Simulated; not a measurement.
## WSe₂: Wannier-function calculation

- system: WSe₂ (slab, 6 atoms in the cell)
- method: DFT, PBE, plane waves, PAW

The run did not end well. The geometry comes from this level: r2scan-rvv10. Figures and captions count atoms from 1; the log counts them from 0 in places.

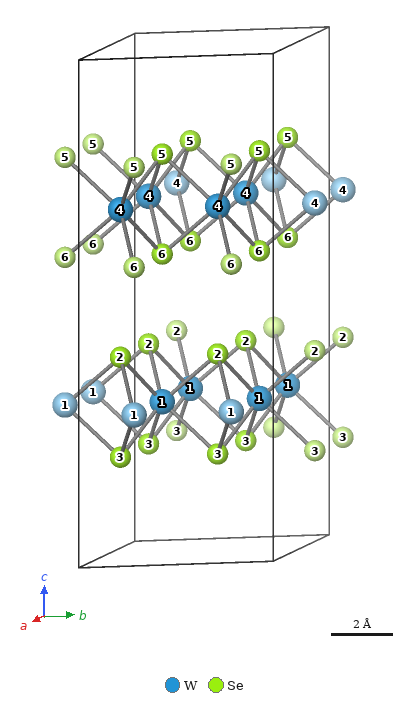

The structure (ball-and-stick view of the 2 × 2 repeat of the cell, with the vacuum cut short, seen slightly off an axis; neighbours outside the cell are drawn fainter; atoms are numbered from 1 in the order of the input). Near neighbours in the crystal (not all of them lie inside the picture): W has 6 Se at 2.53 Å; Se has 3 W at 2.53 Å.

The input:
```yaml
crystal:
  lattice:
    - [3.2992631167, 0.0, 0.0]
    - [-1.6496315583, 2.8572456729, 0.0]
    - [0.0, 0.0, 44.8155508752]
  atoms:
    - { symbol: W, position: [0.3333333333, 0.6666666667, 0.2389426884] }
    - { symbol: Se, position: [0.6666666667, 0.3333333333, 0.2761149577] }
    - { symbol: Se, position: [0.6666666667, 0.3333333333, 0.2018039641] }
    - { symbol: W, position: [0.6666666667, 0.3333333333, 0.3858404383] }
    - { symbol: Se, position: [0.3333333333, 0.6666666667, 0.4229791626] }
    - { symbol: Se, position: [0.3333333333, 0.6666666667, 0.348668169] }
  periodic: [true, true, false]
kpoints:
  mp_grid: { grid: [9, 9, 1] }
  band_path:
    path:
      - [0, 0, 0]
      - [0.5, 0, 0]
      - [0.3333333333333, 0.3333333333333, 0]
      - [0, 0, 0]
    npoints: 10
hamiltonian:
  xc: pbe
scf:
  occupations: { method: fixed }
  n_extra_bands: 22
output:
  forces: false
  stress: false
  eigenvalues: true
  wannier:
    kmesh: [6, 6, 1]
    projections: [{ species: W, l: d, shell: 5 }, { species: Se, l: p, shell: 4 }]
    minimise: true
    write_hr: true
    conv_tol: 1.0e-08
    max_iter: 1000
    disentanglement: { window: [-17.04, 9.85], frozen_window: [-6.54, -3.93] }
```

Machine: 4 threads of Arm Neoverse N1, 16 GiB of memory available, shared host.

Run as:
```bash
dft run input.yaml --threads 4 --pin off --max-ram 5529MiB --backend cpu --events-out ev --progress --plain --runs-dir out
```

What the program printed:
```
scf.n_extra_bands = 22 over 46 filled bands (N_el = 92.0): the run solves 68 bands
Engine: dft, aarch64-unknown-linux-gnu
Pseudopotentials: kind: paw
Pseudopotential: W, paw, valence charge 14, recommended cutoff 420 eV (normal), W.paw
Pseudopotential: Se, paw, valence charge 16, recommended cutoff 420 eV (normal), Se.paw
Functional definition: PBE
  parameter kappa = 0.804
  parameter beta = 0.06672455060314922
  exchange = pbe_x(kappa = kappa, mu = beta*pi^2/3)
  correlation = pbe_c(beta = beta)
Crystal: 6 atoms, lattice volume = 422.467 Å³
Basis set: ecut = 420 eV, 8429 PW (Γ)
Bands: 68, of which v1, the nominal top of the filled ones, is band 46 counted from 1 (45 counted from 0)
Symmetry: 12 space group operations
Space group: P-3m1 (ITA 164), of the structure as read, at distance tolerance 7.5e-5 Å
k-points: 12 of 81
Non-local potential: W, projectors of the file, l = 0: 3, l = 1: 2, l = 2: 2, l = 3: 1
Non-local potential: Se, projectors of the file, l = 0: 2, l = 1: 2, l = 2: 3, l = 3: 1
PAW form: soft (Blöchl's): semilocal exchange-correlation on the pseudo side does not see the compensation charge
PAW one-centre angular grid: W, 590 points (default); XC on 64 Gauss nodes
PAW one-centre angular grid: Se, 590 points (default); XC on 64 Gauss nodes
Initial density: superposition of atomic densities (neutral atoms: chi_scale 0, normalization atom), corrected by the library's trained network
Initial wavefunctions: pseudopotential atomic-orbital guess
Functional: x = pbe(κ = 0.804, μ = 0.2195149727645171), c = pbe(β = 0.06672455060314922)
SCF iter   1: F=—  HF=-42649.256031 eV  |F-HF|=—  |Δ(HF+E_count)|=         —  Δρ=2.52e-3  dr2=5.27e-2  ethr=1.77e-3  ⟨swp⟩=6.7  Hψ=3240  notcnv=0  defer=235
preconditioner: auto → Resta (q_TF=auto, 2.116 Å⁻¹)  ε∞=1.9  [insulator: Δε(μ)=1.449 eV  Ē_g=11.737 eV  n_scr=30 (ndim 8)  ℏωp=10.8 eV  f_vac=0.700  ε∞_Penn≈1.9  vacuum switching on, ρ_ref=1.0e-2 e/Å³]
SCF iter   2: F=—  HF=-42649.284300 eV  |F-HF|=—  |Δ(HF+E_count)|=   2.83e-2  Δρ=2.26e-3  dr2=2.11e-1  ethr=5.72e-5  ⟨swp⟩=4.2  Hψ=1810  notcnv=0  defer=240
SCF iter   3: F=—  HF=-42649.267288 eV  |F-HF|=—  |Δ(HF+E_count)|=   1.70e-2  Δρ=1.11e-3  dr2=4.44e-3  ethr=5.72e-5  ⟨swp⟩=3.8  Hψ=1008  notcnv=0  defer=240
SCF iter   4: F=—  HF=-42649.270295 eV  |F-HF|=—  |Δ(HF+E_count)|=   3.01e-3  Δρ=4.76e-4  dr2=2.65e-3  ethr=4.83e-6  ⟨swp⟩=3.8  Hψ=1148  notcnv=0  defer=240
SCF iter   5: F=—  HF=-42649.270034 eV  |F-HF|=—  |Δ(HF+E_count)|=   2.62e-4  Δρ=8.55e-5  dr2=9.82e-5  ethr=2.88e-6  ⟨swp⟩=3.0  Hψ=1041  notcnv=0  defer=240
SCF iter   6: F=—  HF=-42649.269831 eV  |F-HF|=—  |Δ(HF+E_count)|=   2.02e-4  Δρ=3.97e-5  dr2=4.50e-6  ethr=1.07e-7  ⟨swp⟩=3.9  Hψ=1260  notcnv=0  defer=237
SCF iter   7: F=—  HF=-42649.269836 eV  |F-HF|=—  |Δ(HF+E_count)|=   4.29e-6  Δρ=9.87e-6  dr2=5.65e-7  ethr=4.89e-9  ⟨swp⟩=3.6  Hψ=1493  notcnv=0  defer=237
SCF iter   8: F=-42649.269836 eV  HF=-42649.269836 eV  |F-HF|=6.19e-8  |Δ(HF+E_count)|=   6.26e-7  Δρ=2.39e-6  dr2=2.82e-8  ethr=1.09e-10  ⟨swp⟩=26.8  Hψ=7541  notcnv=0
SCF 1 converged in 8 iterations: F = -42649.269836 eV  dr2 = 2.82e-8
  greatest PAW one-centre occupation: 1.000 electrons in one spin orbital (limit 2), on the Se atom at site 5 (counted from 0), in its partial waves of l = 2
```

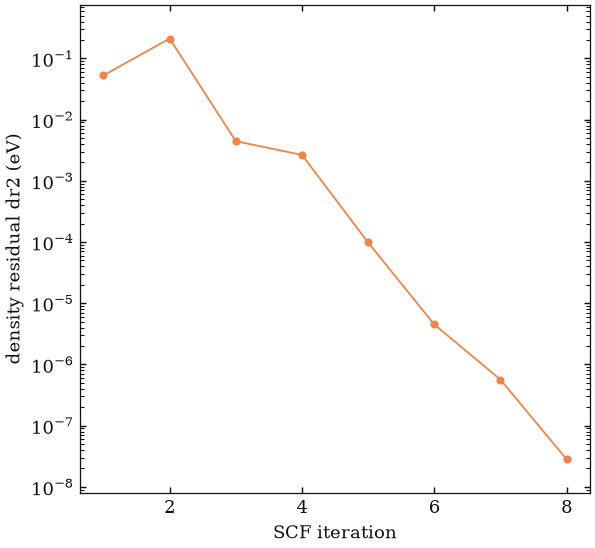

Convergence of the self-consistent field: density residual dr2 against the SCF iteration. The run ended after 8 iterations.

```
NSCF: frozen V_eff on 31 k-points
NSCF: frozen V_eff on 10 k-points
the Wannier pass solved 10 of the 36 points of its mesh, and has the states at the others by symmetry: states obtained by the crystal's operations at points that were solved too leave a residual of 3.68e-12 eV (read by the count's bands and the next), within 6.67e-6 eV
NSCF: frozen V_eff on 10 k-points
the Wannier pass solved 10 of the 36 points of its mesh, and has the states at the others by symmetry: states obtained by the crystal's operations at points that were solved too leave a residual of 3.69e-12 eV (read by the count's bands and the next), within 6.67e-6 eV
NSCF: frozen V_eff on 10 k-points
```

Outcome:

| quantity | value |
| --- | --- |
| outcome | stopped at the time limit |
| wall time | 1.7 min (CPU time 6.9 min) |
| peak memory | 1.3 GiB |

What went wrong:

Settings chosen away from the usual ones: windows. The run was cut off by its time limit, so the output is incomplete.
